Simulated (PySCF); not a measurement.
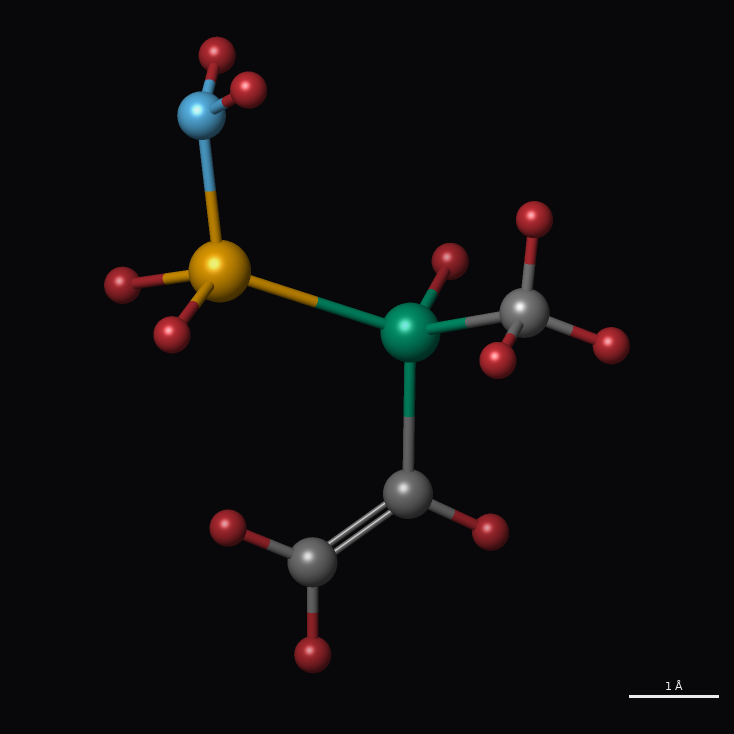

The picture shows a molecular structure as a ball-and-stick model. Multiple sticks mark multiple bonds (one Kekulé form). Colours: carbon grey, silicon teal, germanium orange, nitrogen blue, hydrogen red.

The computed structure is the end point of a GFN2-xTB optimisation. No frequency run is at hand to confirm it as a minimum.

Question: Give the formula.

Answer: C3H11GeNSi, 17 atoms: 3 carbon, 11 hydrogen, 1 germanium, 1 nitrogen and 1 silicon.

Question: What is its SMILES?

Answer: C=C[Si@H](C)[GeH2][NH2]

More results for the same structure follow; atom numbers are the same in all pictures, views and colours differ.

**Shape**

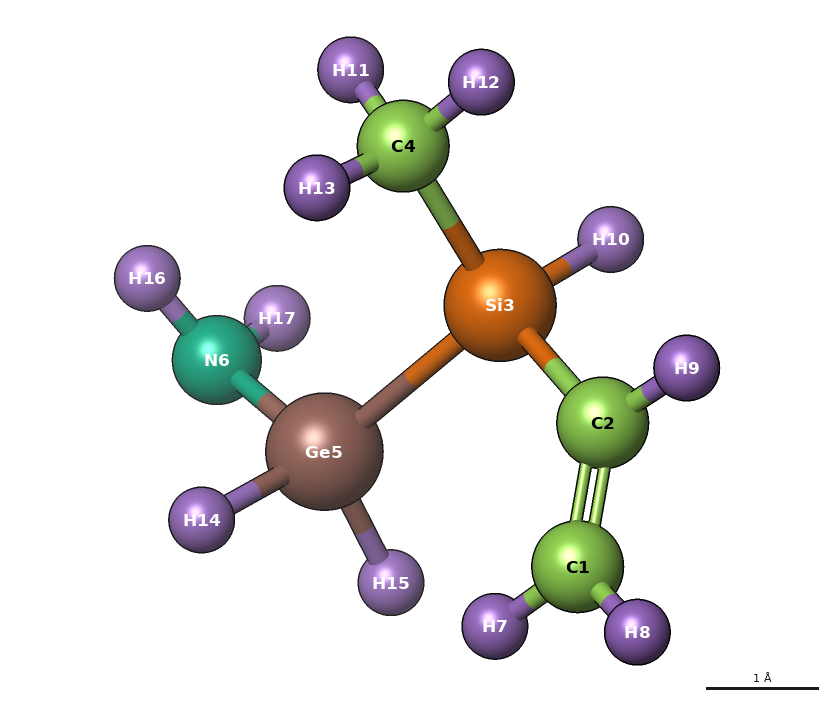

No frequency run is at hand to confirm it as a minimum.

Which atoms are bonded, and how long are the bonds?

| bond | length (Å) |
| --- | --- |
| C1–C2 | 1.323 |
| C1–H7 | 1.082 |
| C1–H8 | 1.080 |
| C2–Si3 | 1.885 |
| C2–H9 | 1.084 |
| Si3–C4 | 1.906 |
| Si3–Ge5 | 2.368 |
| Si3–H10 | 1.478 |
| C4–H11 | 1.087 |
| C4–H12 | 1.086 |
| C4–H13 | 1.087 |
| Ge5–N6 | 1.827 |
| Ge5–H14 | 1.514 |
| Ge5–H15 | 1.514 |
| N6–H16 | 1.011 |
| N6–H17 | 1.011 |

**Spin–spin coupling**

No frequency run is at hand to confirm it as a minimum. Method: B3LYP/pcJ-1 (pcSseg-1 on Ge) indirect spin-spin coupling, non-relativistic, gas phase (PySCF 2.14.0). Isotopes: 13C, 1H, 15N, 29Si.

Give the spin–spin coupling constants of these pairs, with the number of bonds between them: C2/Si3, Si3/H10, Si3/C4, N6/H17, N6/H16, C1/Si3, Si3/H12, Si3/H13, Si3/H14, N6/H15, Si3/H17, Si3/H8, Si3/H7.

```json
{"pair": "C2, Si3", "bonds apart": "1", "J (Hz)": "−56.5"}
{"pair": "Si3, H10", "bonds apart": "1", "J (Hz)": "−202.0"}
{"pair": "Si3, C4", "bonds apart": "1", "J (Hz)": "−44.2"}
{"pair": "N6, H17", "bonds apart": "1", "J (Hz)": "−68.6"}
{"pair": "N6, H16", "bonds apart": "1", "J (Hz)": "−68.5"}
{"pair": "C1, Si3", "bonds apart": "2", "J (Hz)": "−3.2"}
{"pair": "Si3, H12", "bonds apart": "2", "J (Hz)": "5.6"}
{"pair": "Si3, H13", "bonds apart": "2", "J (Hz)": "4.8"}
{"pair": "Si3, H14", "bonds apart": "2", "J (Hz)": "−21.7"}
{"pair": "N6, H15", "bonds apart": "2", "J (Hz)": "−7.1"}
{"pair": "Si3, H17", "bonds apart": "3", "J (Hz)": "2.0"}
{"pair": "Si3, H8", "bonds apart": "3", "J (Hz)": "−20.6"}
{"pair": "Si3, H7", "bonds apart": "3", "J (Hz)": "−12.8"}
```

**Electronic properties**

No frequency run is at hand to confirm it as a minimum. Properties computed with B3LYP/pcJ-1 (pcSseg-1 on Ge), gas phase (PySCF 2.14.0).

Question: Estimate the dipole moment.

Answer: 1.79 D.

**Quadrupole coupling**

No frequency run is at hand to confirm it as a minimum. Electric field gradients from the ground-state density, B3LYP/pcJ-1 (pcSseg-1 on Ge) (PySCF 2.14.0), non-relativistic apart from any core potentials.

Give the largest field-gradient component, the quadrupole coupling constant and the asymmetry for 73Ge at Ge5 (Q = −196 mb), 14N at N6 (Q = 20.44 mb), 2H at H7 (Q = 2.86 mb), 2H at H8 (Q = 2.86 mb).

| atom | V_zz (a.u.) | e²qQ/h (MHz) | η |
| --- | --- | --- | --- |
| Ge5 | 0.760 | −35.0 | 0.35 |
| N6 | −0.949 | −4.56 | 0.19 |
| H7 | 0.315 | 0.212 | 0.07 |
| H8 | 0.320 | 0.215 | 0.04 |

The geometry is semi-empirical. Around Ge, Si such bond lengths and angles can be off by a tenth of an ångström or more and by several degrees, and values that hang on the shape move with them.

Cost: the PySCF run behind this (17 atoms in its input) took 4 min (wall time) on one thread of Arm Neoverse N1, with a peak memory of 1.2 GiB. The host was shared with other jobs.
